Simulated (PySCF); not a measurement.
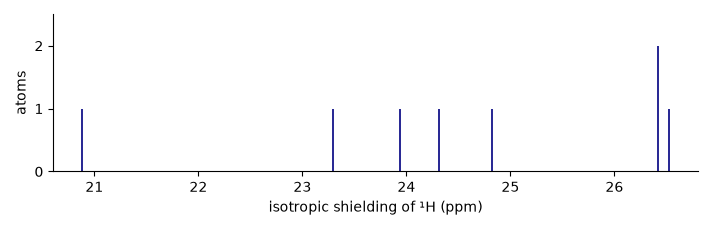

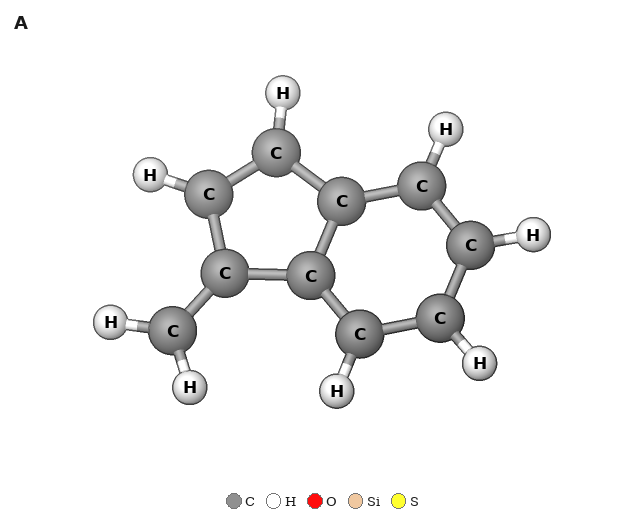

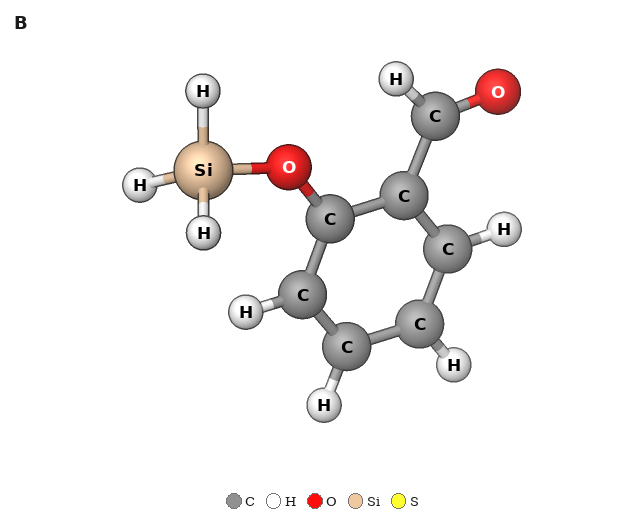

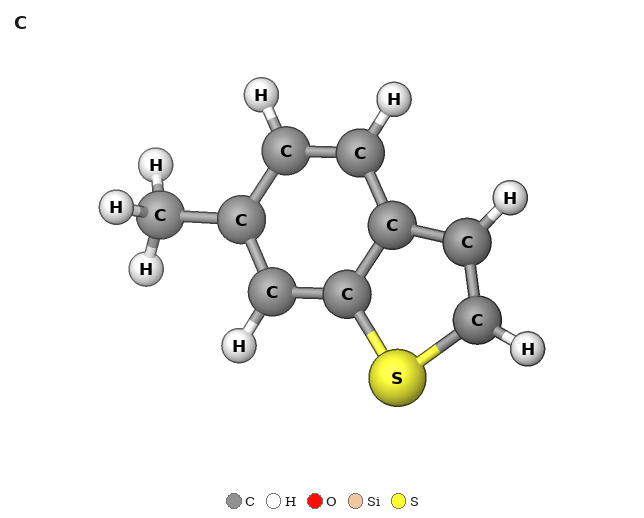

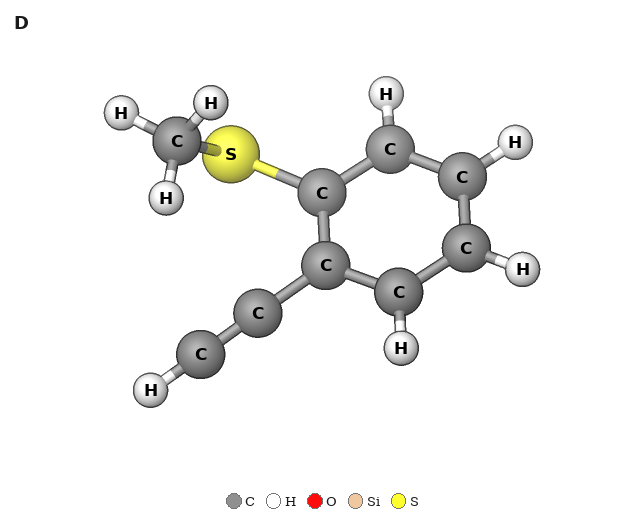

The sticks are computed shieldings of one of the molecules, for one fixed geometry (GFN2-xTB) with near-equal lines merged to their mean. Low shielding means a high chemical shift. Method: GIAO PBE0/pcSseg-1 NMR shielding, non-relativistic, gas phase (PySCF 2.14.0).

Which molecule gives this pattern?

Answer. B, `O=Cc1ccccc1O[SiH3]`. Its 8 H atoms give lines at 20.89, 23.29, 23.94, 24.31, 24.82, 26.42 (2 atoms), 26.52 ppm.

The geometry is semi-empirical. Around Si such bond lengths and angles can be off by a tenth of an ångström or more and by several degrees, and values that hang on the shape move with them.

Timing: 4 timed runs behind this (PBE0/pcSseg-1 NMR shielding; inputs of 18 atoms) needed 34 to 43 s of wall time each, on one thread (processor not recorded).
